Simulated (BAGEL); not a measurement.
# A workflow on [SiH3]− (SMILES [SiH3-])

We compute the energy (HF/6-31G*), then the energy (NEVPT2(2,2)/6-31G*), then a single-point energy (CASPT2(2,2)/6-31G*) of [SiH3]−. 

Program for the calculation: BAGEL 1.2.2.

1 further run of the same task is left out (set aside as unsound or not needed).

### 1 Starting point

[SiH3]− has 4 atoms, charge -1, and is taken as a singlet. As SMILES, `[SiH3-]`. The Si1–H4 distance was set to 2.937 Å, away from the relaxed value. At this shape a bond of the SMILES string is far longer than usual.

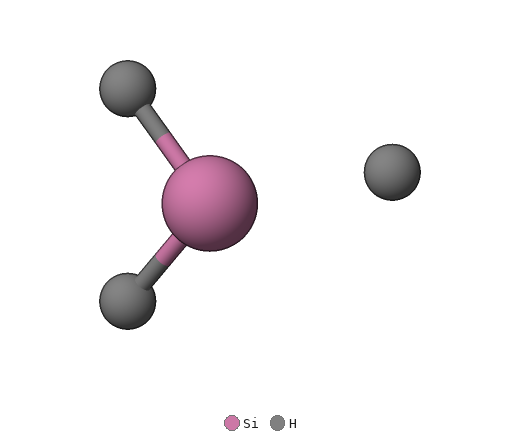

Viewed from a chosen angle; silicon pink, hydrogen grey.

### 2 The energy at HF/6-31G(d) (density fitting with svp-jkfit, spherical functions) (run 1)

calc.json reads:

```json
{ "bagel": [

{
  "title": "molecule",
  "basis": "6-31gs.json",
  "df_basis": "svp-jkfit",
  "angstrom": false,
  "geometry": [
    { "atom": "Si", "xyz": [     3.07360553,    -1.39335176,     0.43638690 ] },
    { "atom": "H", "xyz": [     2.85987750,    -0.12156608,     3.05705908 ] },
    { "atom": "H", "xyz": [     1.48963709,    -3.72338408,     1.20682824 ] },
    { "atom": "H", "xyz": [    -1.26195911,     1.34586295,    -1.68525776 ] }
  ]
},

{ "title": "hf", "charge": -1 },

{ "title": "print", "file": "orbitals.molden", "orbitals": true }

]}
```

The basis set 6-31G* is read from a file made from the Basis Set Exchange's data (not shown).

Run with:

```bash
$ BAGEL_NUM_THREADS=1 BAGEL calc.json > calc.out
```

Standard output:

```text
* using 1 threads per process

  ===============================================================
  ===============================================================

  *** Geometry ***

  { "atom" : "Si", "xyz" : [      3.073606,     -1.393352,      0.436387 ] },
  { "atom" : "H", "xyz" : [      2.859878,     -0.121566,      3.057059 ] },
  { "atom" : "H", "xyz" : [      1.489637,     -3.723384,      1.206828 ] },
  { "atom" : "H", "xyz" : [     -1.261959,      1.345863,     -1.685258 ] },

  Number of auxiliary basis functions:      182

  Since a DF basis is specified, we compute 2- and 3-index integrals:
    o Being stored without compression. Storage requirement is 0.001 GB

  Number of basis functions:       24
  Number of electrons      :       17

    * METHOD: MOLECULE                             0.03

  *** RHF ***

  === Nuclear Repulsion ===
    12.6527245751

      * DIIS with orbital gradients will be used.

  === RHF iteration (6-31gs.json) ===
      0       -290.47949120          0.01346963           0.00
      1       -290.50195200          0.00340090           0.00
      2       -290.50413113          0.00119100           0.00
      3       -290.50455196          0.00046545           0.00
      4       -290.50462079          0.00018458           0.00
      5       -290.50463025          0.00003302           0.00
      6       -290.50463053          0.00000758           0.00
      7       -290.50463054          0.00000078           0.00
      8       -290.50463054          0.00000015           0.00
      9       -290.50463054          0.00000002           0.00
     10       -290.50463054          0.00000001           0.00
    * SCF iteration converged.

    * Permanent dipole moment:
           (   -1.793408,     1.277058,    -1.158014) a.u.

    * METHOD: HF                                   0.05

    * METHOD: PRINT                                0.00

  ===============================================================
```

It took 0.46 s on 1 thread of AMD EPYC 7R43 (Zen 3), shared host; peak memory 0.14 GiB.

### 3 The energy at NEVPT2(2,2)/6-31G(d) (density fitting with svp-jkfit, spherical functions) (run 2)

nevpt2.json reads:

```json
{ "bagel" : [

{
  "title" : "molecule",
  "basis" : "6-31gs.json",
  "df_basis" : "svp-jkfit",
  "angstrom" : "false",
  "geometry" : [
    { "atom" : "Si", "xyz" : [  3.07360553, -1.39335176,  0.43638690 ] },
    { "atom" : "H", "xyz" : [  2.85987750, -0.12156608,  3.05705908 ] },
    { "atom" : "H", "xyz" : [  1.48963709, -3.72338408,  1.20682824 ] },
    { "atom" : "H", "xyz" : [ -1.26195911,  1.34586295, -1.68525776 ] }
  ]
},
{ "title" : "hf", "charge" : -1 },
{ "title" : "casscf", "nstate" : 1, "nact" : 2, "nclosed" : 8, "charge" : -1, "active" : [9, 10], "maxiter" : 200, "natocc" : "true" },
{
  "title" : "nevpt2",
  "nstate" : 1,
  "nact" : 2,
  "nclosed" : 8,
  "charge" : -1,
  "active" : [9, 10],
  "maxiter" : 200,
  "natocc" : "true",
  "ncore" : 5
},
{ "title" : "print", "file" : "orbitals.molden", "orbitals" : "true" }

]}
```

The basis set 6-31G* is read from a file made from the Basis Set Exchange's data (not shown).

Run with:

```bash
$ BAGEL_NUM_THREADS=1 BAGEL nevpt2.json > nevpt2.out
```

Standard output:

```text
* using 1 threads per process

  ===============================================================
  ===============================================================

  *** Geometry ***

  { "atom" : "Si", "xyz" : [      3.073606,     -1.393352,      0.436387 ] },
  { "atom" : "H", "xyz" : [      2.859878,     -0.121566,      3.057059 ] },
  { "atom" : "H", "xyz" : [      1.489637,     -3.723384,      1.206828 ] },
  { "atom" : "H", "xyz" : [     -1.261959,      1.345863,     -1.685258 ] },

[... 23 lines left out ...]
    * SCF iteration converged.
[... 1 line left out ...]
    * Permanent dipole moment:
[... 27 lines left out ...]
    * Second-order optimization converged. *
[... 9 lines left out ...]
     * ci vector, state   0, <S^2> = 0.0000
[... 3 lines left out ...]
    * METHOD: CASSCF                               0.18

    * freezing 5 orbitals

  === DF-NEVPT2 calculation ===

    * 3-index integral transformation done
    * assembly done

      NEVPT2 correlation energy:   -0.0724332780      0.00

          (+0)     -0.0538842842
          (+0)'    -0.0050239803
          (+1)     -0.0037916205
          (+1)'    -0.0000000000
          (+2)     -0.0005666655
          (-1)     -0.0085921755
          (-1)'     0.0000000000
          (-2)     -0.0005745520

      NEVPT2 total energy:       -290.6113044100

    * METHOD: NEVPT2                               0.01

    * METHOD: PRINT                                0.00

  ===============================================================
```

Run time: 0.62 s. Hardware: 1 thread of AMD EPYC 7R43 (Zen 3), shared host; peak memory 0.14 GiB.

### 4 A single-point energy at CASPT2(2,2)/6-31G(d) (density fitting with svp-jkfit, spherical functions) (run 3)

input.json reads:

```json
{ "bagel": [

{
  "title": "molecule",
  "basis": "6-31gs.json",
  "df_basis": "svp-jkfit",
  "geometry": [
    { "atom": "Si", "xyz": [  3.07360553, -1.39335176,  0.43638690 ] },
    { "atom": "H", "xyz": [  2.85987750, -0.12156608,  3.05705908 ] },
    { "atom": "H", "xyz": [  1.48963709, -3.72338408,  1.20682824 ] },
    { "atom": "H", "xyz": [ -1.26195911,  1.34586295, -1.68525776 ] }
  ]
},
{ "title": "hf", "charge": -1 },
{
  "title": "casscf",
  "nstate": 1,
  "nact": 2,
  "nclosed": 8,
  "charge": -1,
  "nspin": 0,
  "active": [9, 10],
  "maxiter": 200,
  "natocc": "true"
},
{ "title": "print", "file": "orbitals.molden", "orbitals": "true" },
{ "title": "smith", "method": "caspt2", "ms": "true", "xms": "true", "sssr": "true", "shift": 0.2, "shift_imag": "true", "ncore": 5 }

]}
```

The basis set 6-31G* is read from a file made from the Basis Set Exchange's data (not shown).

Run with:

```bash
$ BAGEL_NUM_THREADS=1 BAGEL input.json > input.out
```

Standard output:

```text
* using 1 threads per process

  ===============================================================
  ===============================================================

  *** Geometry ***

  { "atom" : "Si", "xyz" : [      3.073606,     -1.393352,      0.436387 ] },
  { "atom" : "H", "xyz" : [      2.859878,     -0.121566,      3.057059 ] },
  { "atom" : "H", "xyz" : [      1.489637,     -3.723384,      1.206828 ] },
  { "atom" : "H", "xyz" : [     -1.261959,      1.345863,     -1.685258 ] },

[... 25 lines left out ...]
    * Permanent dipole moment:
[... 37 lines left out ...]
     * ci vector, state   0, <S^2> = 0.0000
[... 21 lines left out ...]
       #      aibj      arbs      arbi      airj      risj      airs      arst      rist         Etot      error   time
[... 9 lines left out ...]
      ------------------------------------------------------------------------------------------------------------------

    * CASPT2 energy : state  0     -290.6125926192
        w/o shift correction       -290.6115517274
        reference weight              0.9609103849

    * METHOD: SMITH                                0.03

  ===============================================================
```

It took 0.7 s on 1 thread of AMD EPYC 7R43 (Zen 3), shared host; peak memory 0.14 GiB.

### 5 Outcome

| quantity | value |
| --- | --- |
| run 1, HF/6-31G*: total energy | -290.50463 Eh |
| run 1, HF/6-31G*: HOMO energy | -1.76 eV |
| run 1, HF/6-31G*: LUMO energy | 6.46 eV |
| run 1, HF/6-31G*: HOMO–LUMO gap (to an unbound level, set by the basis) | 8.22 eV |
| run 2, NEVPT2(2,2)/6-31G*: total energy | -290.61130 Eh |
| run 3, CASPT2(2,2)/6-31G*: total energy | -290.61259 Eh |
